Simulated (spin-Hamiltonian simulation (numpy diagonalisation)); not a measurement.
# EPR of Mo⁵⁺ as the crystal turns

Each point is a computed resonance of Mo⁵⁺ at 94 GHz for one direction of the field in the zx plane. Spin S = 1/2; g = 1.9335, 1.9492 and 1.9482 along x, y and z. Nuclei are left out.

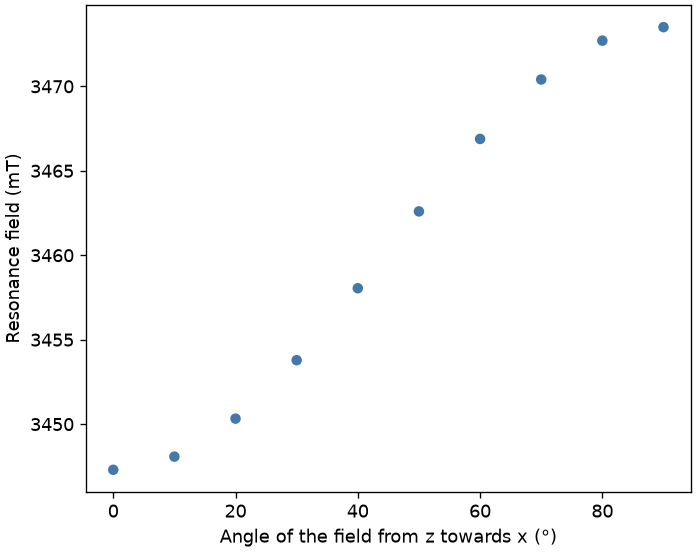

A spin 1/2 has one line at each angle. It sits at 3447.3 mT with the field along z and at 3473.5 mT along x, which gives g = 1.948 and 1.934 by hν = g μ_B B. In between g follows g² = gz² cos²θ + gx² sin²θ.
